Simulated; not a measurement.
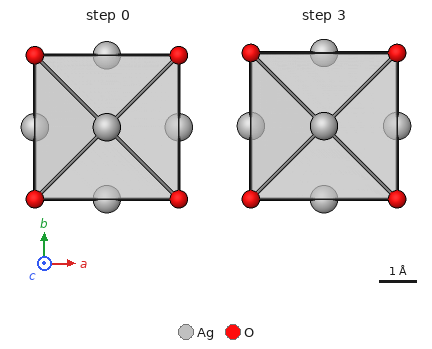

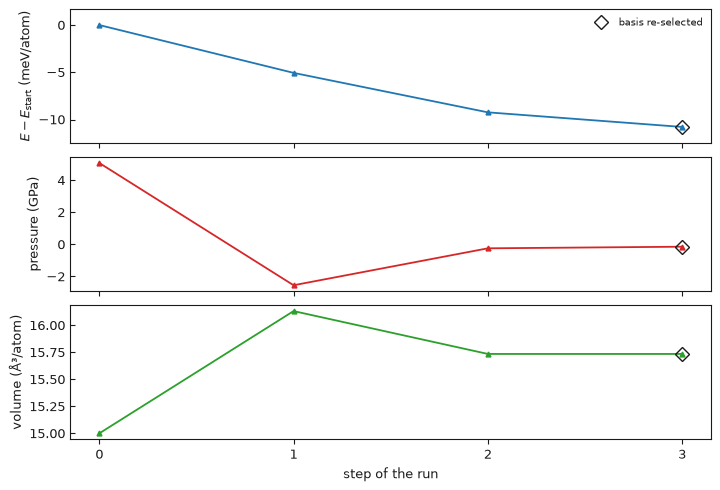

First and last geometry of a relaxation of solid Ag3O (built on the Cu3Au (L1_2)_221 type) (coarse preliminary run), with the history of the run. Style: polyhedral. Shown: the cell of the calculation, along the c axis.

Case: Cu3Au (L1_2) type (Pm-3m, No. 221).

Level of theory: DFT PBE, scalar-relativistic, plane waves, PAW.

Input
```yaml
crystal:
  lattice:
    - [3.9148729152, 0.0, 0.0]
    - [0.0, 3.9148729152, 0.0]
    - [0.0, 0.0, 3.9148729152]
  atoms:
    - { symbol: Ag, position: [0.0, 0.5, 0.5] }
    - { symbol: Ag, position: [0.5, 0.0, 0.5] }
    - { symbol: Ag, position: [0.5, 0.5, 0.0] }
    - { symbol: O, position: [0.0, 0.0, 0.0] }
basis:
  ecutwfc: 420
kpoints:
  mp_grid: { grid: [4, 4, 4] }
hamiltonian:
  xc: pbe
scf:
  occupations: { method: gaussian, width: 0.1 }
  lower_state_search: "off"
output:
  forces: true
  stress: true
  eigenvalues: true
relax:
  adjacent_minimum: "off"
  f_tol: 0.04
  max_steps: 70
  cell: { stress_tol: 0.4 }
```

Run as
```bash
dft run input.yaml --threads 1 --pin off --max-ram 2560MiB --backend cpu --events-out ev --progress --plain --runs-dir out
```

Q: What do the curves and the structures tell?

A: It converged. After 2 accepted moves (3 points after the start) the energy has fallen by 10.8 meV per atom. All forces vanish by symmetry, so only the cell relaxes. Pressure: 5.08 GPa at the start and −0.14 GPa at the end. The SCF was repeated once at an unchanged geometry on a basis and grid sized afresh for the cell, which shifted the energy by 1.5 meV per atom at most. No atom moves by more than 0.005 Å relative to the cell. The drawn cell changes as follows: a = b = c 3.915 → 3.978 Å (+1.6 %); the volume changes by +4.9 %. Some distances before and after: Ag1–O4 2.768 → 2.813 Å, Ag1–Ag2 2.768 → 2.813 Å. The space group stays Pm-3m (No. 221).

| step | E − E(0), meV/atom | pressure, GPa | volume, Å³/atom | note |
| --- | --- | --- | --- | --- |
| 0 | 0.00 | 5.08 | 15.000 |  |
| 1 | -5.06 | -2.55 | 16.131 |  |
| 2 | -9.24 | -0.25 | 15.735 |  |
| 3 | -10.79 | -0.14 | 15.735 | same geometry, new basis |

Limits of the set-up: the k-point mesh is coarse for a cell with partly filled bands.

Cost: the PBE cell relaxation behind this (4 atoms in its input) needed 3.1 s (wall time) on one thread of Intel Xeon 6975P-C (Granite Rapids), with a peak memory of 0.36 GiB. The host was shared, and the program was a development build.
